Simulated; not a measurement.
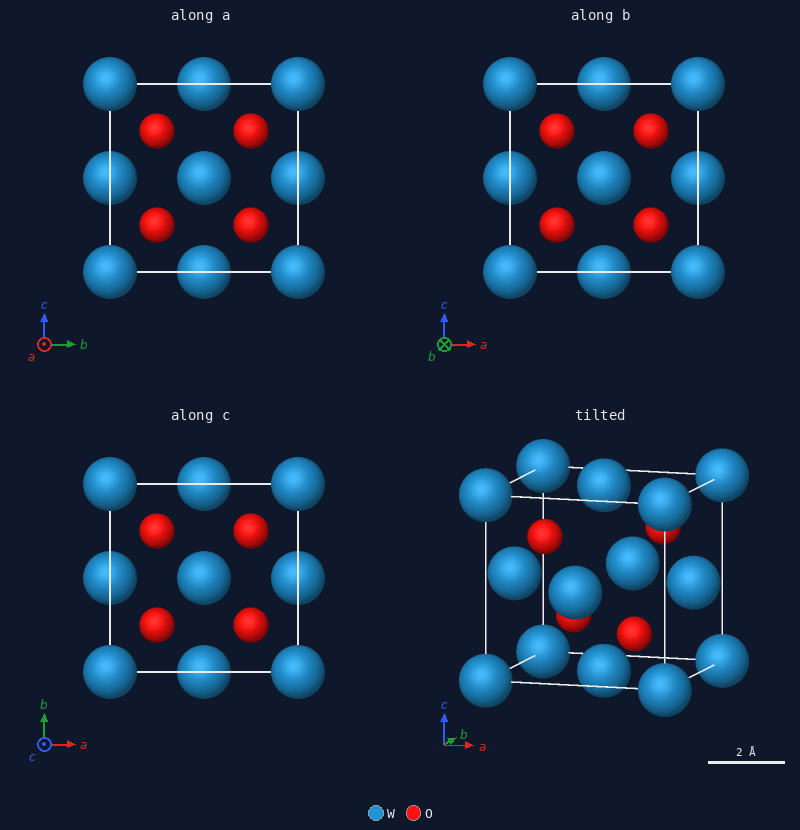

Crystal structure, spheres-only style, seen along the a axis, along the b axis, along the c axis and slightly off an axis. The conventional unit cell is drawn as a box.

Lattice parameters: a = 4.953 Å, b = 4.953 Å, c = 4.953 Å, α = 90.00°, β = 90.00°, γ = 90.00°.

**Set out the cell and atoms as a table of Wyckoff sites.**

Space group F-43m (No. 216).
```json
{"atom": "W", "site": "4a", "x": "0.0000", "y": "0.0000", "z": "0.0000"}
{"atom": "O", "site": "4d", "x": "0.2500", "y": "0.2500", "z": "0.7500"}
```

Its origin is a structure type filled with these elements by a generator (whether the compound takes this form wasn't checked). Earlier steps of the study, as a rule a relaxation of our own, may have changed the cell and positions, so they can lie some per cent off the listed ones. It was the input of a calculation with the program.

At this level of theory the run's own cell isn't at rest (compressed, at 8 GPa), so its distances can differ from those at equilibrium, the more so the softer the solid.

The r2SCAN+U single point behind this (2 atoms in its input) took 66 s of wall time on one thread of Intel Xeon at 2.5 GHz (Skylake/Cascade Lake), with a peak memory of 0.46 GiB. The host was shared with other jobs. The program was a development build.
